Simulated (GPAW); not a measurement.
**Work function of Mo2CO2 MXene monolayer at several levels**

Aim: the work function of both faces of Mo2CO2 MXene monolayer, and its spread over functionals and bases.

Program: GPAW 26.7.0. Level of theory: GPAW, PAW setups; layer in a repeated cell with vacuum, relaxation of atoms and in-plane cell, in the first sound run; inputs show where later runs differ. Results are calculated unless marked as measured.

## (1) Starting point

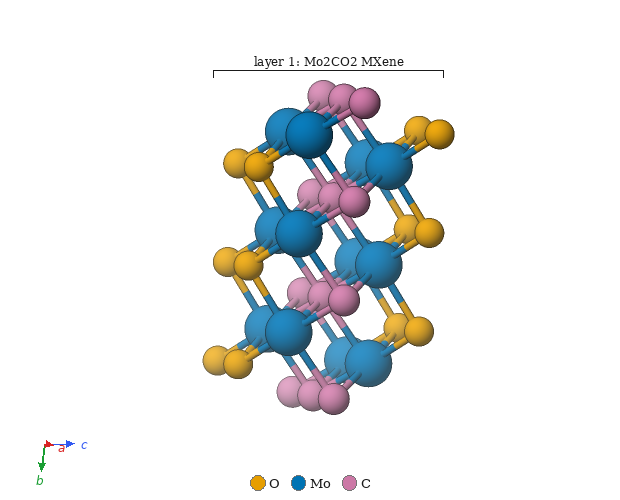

The cell as given, from the side, with the c axis across the page (oxygen orange, molybdenum blue, carbon pink). 2×3×1 cells are drawn. Some periodic images of atoms are drawn too.

The cell holds 5 atoms: 2 O, 2 Mo and 1 C. Cell: a = 3.025 Å, b = 3.025 Å, c = 22.519 Å, α = 90.0°, β = 90.0°, γ = 120.0°. Vacuum lies along c.

## (2) Relaxation

The atoms are relaxed first, since the surface dipole, and with it the work function, follows the positions of the outer layers.

run.py

```python
import json
import numpy as np
from ase import Atoms
from ase.filters import FrechetCellFilter
from ase.optimize import BFGS
from gpaw import GPAW, PW

slab = Atoms(
    ['O', 'Mo', 'C', 'Mo', 'O'],
    positions=[
        [-0.00000, 1.74633, 9.00000],
        [1.51237, 0.87317, 10.06604],
        [0.00000, 0.00000, 11.25952],
        [-0.00000, 1.74633, 12.45300],
        [1.51237, 0.87317, 13.51904]],
    cell=[[3.02474, 0.0, 0.0], [-1.51237, 2.6195, 0.0], [0.0, 0.0, 22.519]],
    pbc=[True, True, True])

slab.calc = GPAW(mode=PW(600), xc='PBE', kpts={'size': (12, 12, 1), 'gamma': True},
                 occupations={'name': 'fermi-dirac', 'width': 0.05}, nbands='160%',
                 convergence={'density': 1e-05}, maxiter=200,
                 symmetry={'tolerance': 1e-3}, txt='slab.txt')
result = {}
# The in-plane cell is free; stress needs a cell that repeats along all three vectors
path = []
opt = BFGS(FrechetCellFilter(slab, mask=[1, 1, 0, 0, 0, 1]), maxstep=0.2)
opt.attach(lambda: path.append((slab.get_potential_energy(), slab.positions.tolist(), slab.get_forces().tolist())))
result['relaxed'] = bool(opt.run(fmax=0.02, steps=45))
result['path'] = path
result['cell'] = slab.cell.tolist()
print('in-plane lattice', slab.cell.cellpar().round(4)[[0, 1, 5]])
energy = slab.get_potential_energy()
fermi = slab.calc.get_fermi_level()
v = slab.calc.get_electrostatic_potential().mean((0, 1)) - fermi
n = slab.calc.get_pseudo_density().mean((0, 1))
L = slab.cell[2, 2]
z = np.arange(len(v)) * L / len(v)
low, high = slab.positions[:, 2].min(), slab.positions[:, 2].max()
below, above = np.interp([low - 6.8, high + 6.8], z, v)
slopes = [np.interp(x, z, np.gradient(v, z)) for x in (low - 6.8, high + 6.8)]
eps = np.array([[slab.calc.get_eigenvalues(k, s) for k in range(len(slab.calc.get_ibz_k_points()))]
                for s in range(slab.calc.get_number_of_spins())]) - fermi
top, bottom = eps[eps < 0].max(), eps[eps > 0].min()
dipole = slab.get_dipole_moment()[2]
print(f'energy {energy:.4f} eV, Fermi level {fermi:.4f} eV, dipole {dipole:.5f} e A')
print(f'potential 6.8 A off the faces, from the Fermi level: lower {below:.4f} eV, upper {above:.4f} eV')
print(f'slope of the potential there: lower {slopes[0]:.5f}, upper {slopes[1]:.5f} eV/A')
print(f'nearest levels on the mesh: {top:.4f} and {bottom:.4f} eV')
print('magnetic moment', round(slab.get_magnetic_moment(), 3))
result.update(energy=energy, fermi=fermi, dipole=dipole, below=below, above=above, slopes=slopes, edges=[top, bottom],
              z=z.tolist(), v=v.tolist(), n=n.tolist(), positions=slab.positions.tolist(),
              forces=slab.get_forces(apply_constraint=False).tolist(), moments=slab.get_magnetic_moments().tolist())
json.dump(result, open('result.json', 'w'))
```

Started as:

```
> OMP_NUM_THREADS=1 OPENBLAS_NUM_THREADS=1 python run.py
```

Log:

```text
Step          Energy          fmax
BFGS:    0      -46.318360        1.431532
BFGS:    1      -46.404141        0.970300
BFGS:    2      -46.462646        0.371143
BFGS:    3      -46.469224        0.268155
BFGS:    4      -46.478853        0.218540
BFGS:    5      -46.502922        0.269956
BFGS:    6      -46.512153        0.163128
BFGS:    7      -46.514370        0.057167
BFGS:    8      -46.513926        0.047810
BFGS:    9      -46.513275        0.024805
BFGS:   10      -46.513137        0.009738
in-plane lattice [  3.072   3.072 120.   ]
energy -46.5055 eV, Fermi level -1.3420 eV, dipole 0.00063 e A
potential 6.8 A off the faces, from the Fermi level: lower 6.3558 eV, upper 6.3531 eV
slope of the potential there: lower 0.00068, upper 0.00051 eV/A
nearest levels on the mesh: -0.1317 and 0.0318 eV
magnetic moment 0.0
```

Run time: 15 min. Hardware: 1 thread of Arm Neoverse V1, shared host; peak memory 0.42 GiB.

This run has no spin polarisation, although Mo can carry a moment.

This step gave:

```yaml
dipole_along_the_normal: 6.31e-4 e·Å
levels_nearest_the_fermi_level_on_the_mesh: -0.1317, 0.03175 eV from the Fermi level
```

Electrostatic potential energy of an electron (without an applied field's), less the Fermi level, planar mean against z:

```
z (Å)  electrostatic potential energy of an electron (without an applied field's), less the Fermi level, planar mean (eV)
    0                                                                                                                6.35
    2                                                                                                                6.36
    4                                                                                                                6.36
    6                                                                                                                6.36
    8                                                                                                                5.74
   10                                                                                                               -24.1
   12                                                                                                               -17.9
   14                                                                                                                1.91
   16                                                                                                                6.35
   18                                                                                                                6.35
   20                                                                                                                6.35
   22                                                                                                                6.35
```

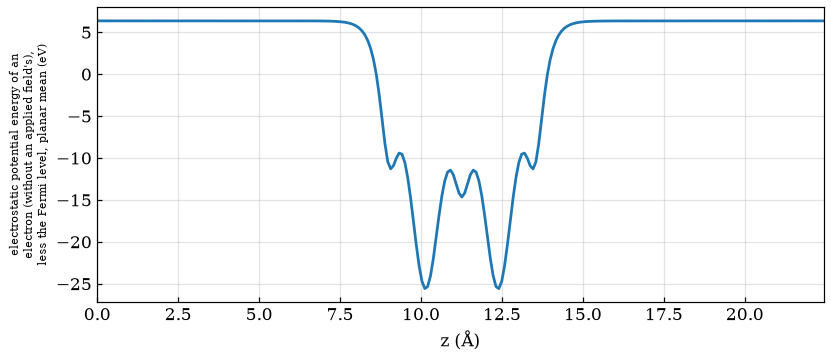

Electrostatic potential energy of an electron (without an applied field's), less the Fermi level, planar mean against z.

The pseudo valence density, planar mean oscillates, so the rows of the table below give means over windows of 1.23 Å about each position, cut where the curve ends. Its maxima inside the range that stand out by 2 % of the span (Å: e/Å³): 9.0: 0.917, 10.2: 1.70, 12.3: 1.70, 13.5: 0.917. Its minima: 9.5: 0.732, 11.3: 0.661, 13.0: 0.732.

The pseudo valence density, planar mean by z; means over each step:

```
z (Å)  pseudo valence density, planar mean (e/Å³)
 5.54                                      1.5e-5
 6.77                                     0.00107
 8.00                                       0.109
 9.22                                       0.825
10.46                                        1.15
11.69                                       0.880
12.92                                        1.08
14.14                                       0.328
15.38                                     0.00437
16.61                                      5.5e-5
```

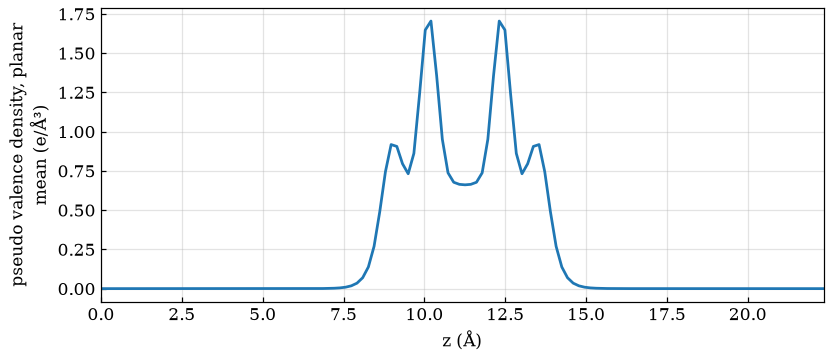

Pseudo valence density, planar mean, plotted against z.

The relaxation lowered the energy of the cell by 0.205 eV (energies extrapolated to zero smearing; the optimiser's log prints free energies). The largest force left on a free atom is 0.0097 eV/Å.

## (3) Plane waves, PBE

The work function is the vacuum plateau of the electrostatic potential less the Fermi level; a dipole layer lets the two faces have plateaus of their own.

This step: GPAW, PAW setups; slab in vacuum (GPAW 26.7.0).

run.py: that of step 2 with these lines changed.

```diff
@@ -3,4 +3,2 @@
 from ase import Atoms
-from ase.filters import FrechetCellFilter
-from ase.optimize import BFGS
 from gpaw import GPAW, PW
@@ -10,23 +8,16 @@
     positions=[
-        [-0.00000, 1.74633, 9.00000],
-        [1.51237, 0.87317, 10.06604],
-        [0.00000, 0.00000, 11.25952],
-        [-0.00000, 1.74633, 12.45300],
-        [1.51237, 0.87317, 13.51904]],
-    cell=[[3.02474, 0.0, 0.0], [-1.51237, 2.6195, 0.0], [0.0, 0.0, 22.519]],
-    pbc=[True, True, True])
+        [-0.00000, 1.77363, 9.00000],
+        [1.53601, 0.88682, 10.12546],
+        [-0.00000, 0.00000, 11.25008],
+        [-0.00000, 1.77363, 12.37470],
+        [1.53601, 0.88682, 13.50016]],
+    cell=[[3.07202, 0.0, 0.0], [-1.53601, 2.66044, 0.0], [0.0, 0.0, 22.5002]],
+    pbc=[True, True, False])
 
-slab.calc = GPAW(mode=PW(600), xc='PBE', kpts={'size': (12, 12, 1), 'gamma': True},
+slab.calc = GPAW(mode=PW(500), xc='PBE', kpts={'size': (12, 12, 1), 'gamma': True},
                  occupations={'name': 'fermi-dirac', 'width': 0.05}, nbands='160%',
                  convergence={'density': 1e-05}, maxiter=200,
+                 poissonsolver={'dipolelayer': 'xy'},
                  symmetry={'tolerance': 1e-3}, txt='slab.txt')
 result = {}
-# The in-plane cell is free; stress needs a cell that repeats along all three vectors
-path = []
-opt = BFGS(FrechetCellFilter(slab, mask=[1, 1, 0, 0, 0, 1]), maxstep=0.2)
-opt.attach(lambda: path.append((slab.get_potential_energy(), slab.positions.tolist(), slab.get_forces().tolist())))
-result['relaxed'] = bool(opt.run(fmax=0.02, steps=45))
-result['path'] = path
-result['cell'] = slab.cell.tolist()
-print('in-plane lattice', slab.cell.cellpar().round(4)[[0, 1, 5]])
 energy = slab.get_potential_energy()
```

Log:

```text
energy -45.8174 eV, Fermi level -1.3326 eV, dipole -0.00054 e A
potential 6.8 A off the faces, from the Fermi level: lower 6.3440 eV, upper 6.3574 eV
slope of the potential there: lower -0.00084, upper 0.00084 eV/A
nearest levels on the mesh: -0.1321 and 0.0319 eV
magnetic moment 0.0
```

Run time: 58 s. Hardware: 1 thread; peak memory 0.25 GiB.

Numbers from this step:

* dipole along the normal: -5.43e-4 e·Å
* levels nearest the Fermi level on the mesh: -0.1321, 0.03194 eV from the Fermi level
* upper work function: 6.357 eV
* lower work function: 6.344 eV

The electrostatic potential energy of an electron (without an applied field's), less the Fermi level, planar mean by z:

```
z (Å)  electrostatic potential energy of an electron (without an applied field's), less the Fermi level, planar mean (eV)
  0.0                                                                                                                6.35
  2.5                                                                                                                6.34
  5.0                                                                                                                6.34
  7.5                                                                                                                6.23
 10.0                                                                                                               -24.3
 12.5                                                                                                               -24.3
 15.0                                                                                                                6.25
 17.5                                                                                                                6.36
 20.0                                                                                                                6.36
```

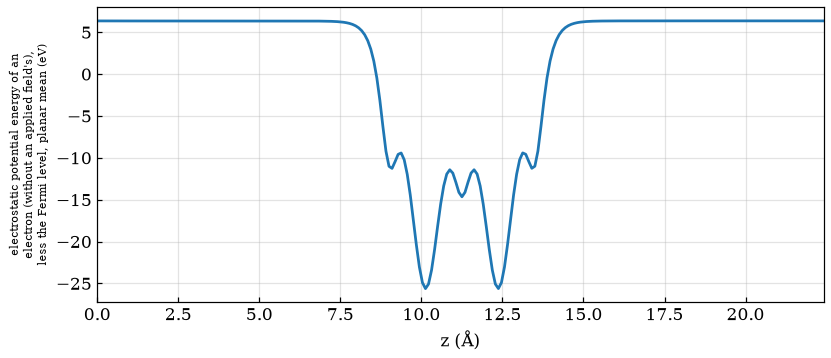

Electrostatic potential energy of an electron (without an applied field's), less the Fermi level, planar mean, plotted against z.

The pseudo valence density, planar mean oscillates, so the rows of the table below give means over windows of 1.13 Å about each position, cut where the curve ends. Its maxima inside the range that stand out by 2 % of the span (Å: e/Å³): 9.0: 0.928, 10.1: 1.74, 12.4: 1.74, 13.5: 0.928. Its minima: 9.6: 0.753, 11.3: 0.661, 12.9: 0.753.

Table of pseudo valence density, planar mean by z; means over each step:

```
z (Å)  pseudo valence density, planar mean (e/Å³)
 6.21                                      1.5e-4
 7.34                                     0.00887
 8.47                                       0.402
 9.60                                        1.07
10.73                                       0.936
11.86                                        1.02
12.99                                       1.000
14.12                                       0.327
15.25                                     0.00613
16.38                                      1.1e-4
```

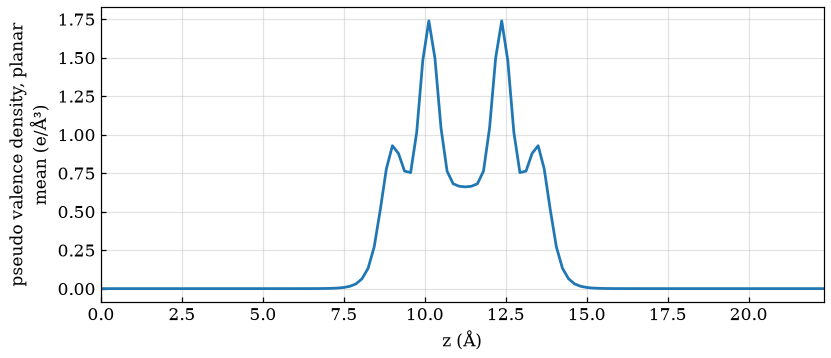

Pseudo valence density, planar mean, plotted against z.

The potential is flat to 8.4e-4 eV/Å where it is read, so the vacuum is wide enough.

## (4) OptPBE vdW: xc = "optPBE-vdW"

The same geometry under optPBE-vdW, to see how far the functional moves the levels against the vacuum (the van der Waals functionals take revPBE setups).

run.py: that of step 3 with these lines changed.

```diff
@@ -16,3 +16,3 @@
 
-slab.calc = GPAW(mode=PW(500), xc='PBE', kpts={'size': (12, 12, 1), 'gamma': True},
+slab.calc = GPAW(mode=PW(500), xc='optPBE-vdW', kpts={'size': (12, 12, 1), 'gamma': True},
                  occupations={'name': 'fermi-dirac', 'width': 0.05}, nbands='160%',
```

Log:

```text
energy -78.7601 eV, Fermi level -1.5774 eV, dipole -0.00054 e A
potential 6.8 A off the faces, from the Fermi level: lower 6.6442 eV, upper 6.6576 eV
slope of the potential there: lower -0.00086, upper 0.00086 eV/A
nearest levels on the mesh: -0.1183 and 0.0330 eV
magnetic moment 0.0
```

Run time: 71 s. Hardware: 1 thread; peak memory 0.41 GiB.

Numbers from this step:

| Property | Result |
| --- | --- |
| dipole along the normal | -5.41e-4 e·Å |
| levels nearest the Fermi level on the mesh | -0.1183, 0.03303 eV from the Fermi level |
| upper work function | 6.658 eV |
| lower work function | 6.644 eV |

The electrostatic potential energy of an electron (without an applied field's), less the Fermi level, planar mean by z:

```
z (Å)  electrostatic potential energy of an electron (without an applied field's), less the Fermi level, planar mean (eV)
    0                                                                                                                6.65
    2                                                                                                                6.64
    4                                                                                                                6.64
    6                                                                                                                6.64
    8                                                                                                                5.94
   10                                                                                                               -24.2
   12                                                                                                               -18.1
   14                                                                                                                2.24
   16                                                                                                                6.65
   18                                                                                                                6.66
   20                                                                                                                6.66
   22                                                                                                                6.66
```

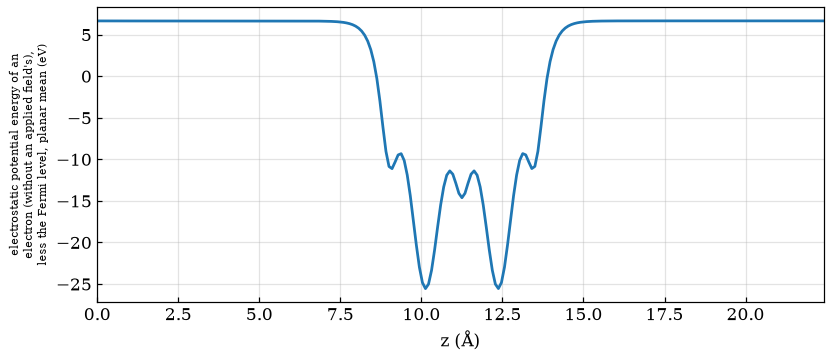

Electrostatic potential energy of an electron (without an applied field's), less the Fermi level, planar mean, plotted against z.

The pseudo valence density, planar mean oscillates, so the rows of the table below give means over windows of 1.13 Å about each position, cut where the curve ends. Its maxima inside the range that stand out by 2 % of the span (Å: e/Å³): 9.0: 0.929, 10.1: 1.74, 12.4: 1.74, 13.5: 0.929. Its minima: 9.6: 0.752, 11.3: 0.661, 12.9: 0.752.

Table of pseudo valence density, planar mean by z; means over each step:

```
z (Å)  pseudo valence density, planar mean (e/Å³)
 5.08                                      5.3e-6
 6.21                                      1.8e-4
 7.34                                     0.00921
 8.47                                       0.402
 9.60                                        1.06
10.73                                       0.935
11.86                                        1.02
12.99                                       0.999
14.12                                       0.327
15.25                                     0.00643
16.38                                      1.3e-4
```

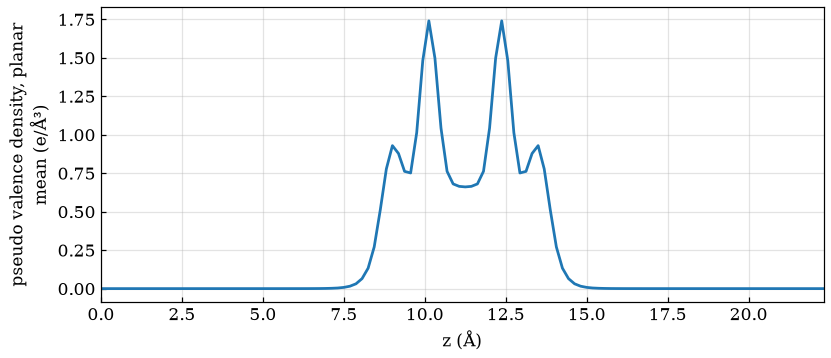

Pseudo valence density, planar mean against z.

Force by atom:

```
atom  x (eV/Å)  y (eV/Å)  z (eV/Å)   size
  O1     0.000     0.000    -0.190  0.190
 Mo2     0.000     0.000    -0.257  0.257
  C3     0.000     0.000     0.000  0.000
 Mo4     0.000     0.000     0.257  0.257
  O5     0.000     0.000     0.190  0.190
```

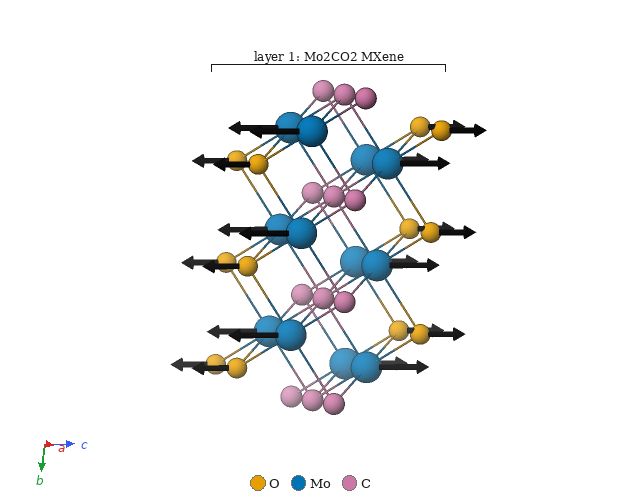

Force as arrows, the longest 0.257 eV/Å. 2×3×1 cells are drawn. Some periodic images of atoms are drawn too.

The upper face's work function is 6.658 eV, against 6.357 eV in the first plane-wave PBE run at this geometry.

## (5) Self-consistent run: xc = "RPBE"

The same geometry under RPBE, to see how far the functional moves the levels against the vacuum.

run.py: that of step 4 with these lines changed.

```diff
@@ -16,3 +16,3 @@
 
-slab.calc = GPAW(mode=PW(500), xc='optPBE-vdW', kpts={'size': (12, 12, 1), 'gamma': True},
+slab.calc = GPAW(mode=PW(500), xc='RPBE', kpts={'size': (12, 12, 1), 'gamma': True},
                  occupations={'name': 'fermi-dirac', 'width': 0.05}, nbands='160%',
```

Log:

```text
energy -43.4509 eV, Fermi level -1.2099 eV, dipole -0.00054 e A
potential 6.8 A off the faces, from the Fermi level: lower 6.2107 eV, upper 6.2241 eV
slope of the potential there: lower -0.00083, upper 0.00083 eV/A
nearest levels on the mesh: -0.1263 and 0.0315 eV
magnetic moment 0.0
```

It took 60 s on 1 thread; peak memory 0.25 GiB.

This step gave:

```
dipole along the normal                    : -5.43e-4 e·Å
levels nearest the Fermi level on the mesh : -0.1263, 0.03155 eV from the Fermi level
upper work function                        : 6.224 eV
lower work function                        : 6.211 eV
```

The upper face's work function is 6.224 eV, against 6.357 eV in the first plane-wave PBE run at this geometry.

## (6) Self-consistent run: xc = "vdW-DF2"

The same geometry under vdW-DF2, to see how far the functional moves the levels against the vacuum (the van der Waals functionals take revPBE setups).

run.py: that of step 5 with these lines changed.

```diff
@@ -16,3 +16,3 @@
 
-slab.calc = GPAW(mode=PW(500), xc='RPBE', kpts={'size': (12, 12, 1), 'gamma': True},
+slab.calc = GPAW(mode=PW(500), xc='vdW-DF2', kpts={'size': (12, 12, 1), 'gamma': True},
                  occupations={'name': 'fermi-dirac', 'width': 0.05}, nbands='160%',
```

Log:

```text
energy -237.7129 eV, Fermi level -1.7437 eV, dipole -0.00054 e A
potential 6.8 A off the faces, from the Fermi level: lower 6.9061 eV, upper 6.9194 eV
slope of the potential there: lower -0.00086, upper 0.00086 eV/A
nearest levels on the mesh: -0.1195 and 0.0369 eV
magnetic moment 0.0
```

Run time: 73 s. Hardware: 1 thread; peak memory 0.41 GiB.

Numbers from this step:

| Item | Value |
| --- | --- |
| dipole along the normal | -5.40e-4 e·Å |
| levels nearest the Fermi level on the mesh | -0.1195, 0.03690 eV from the Fermi level |
| upper work function | 6.919 eV |
| lower work function | 6.906 eV |

The upper face's work function is 6.919 eV, against 6.357 eV in the first plane-wave PBE run at this geometry.

[end of part 1 of 2]

[Logs are printed without paths, hosts, clocks, repeated set-up lines and the standing remarks that a program may print on its own settings, such as how far it seeks lower states.]

[Hosts, paths, dates, database ids (printed as entryN), source tags and the programs' standing remarks are cut or masked in the printed files.]
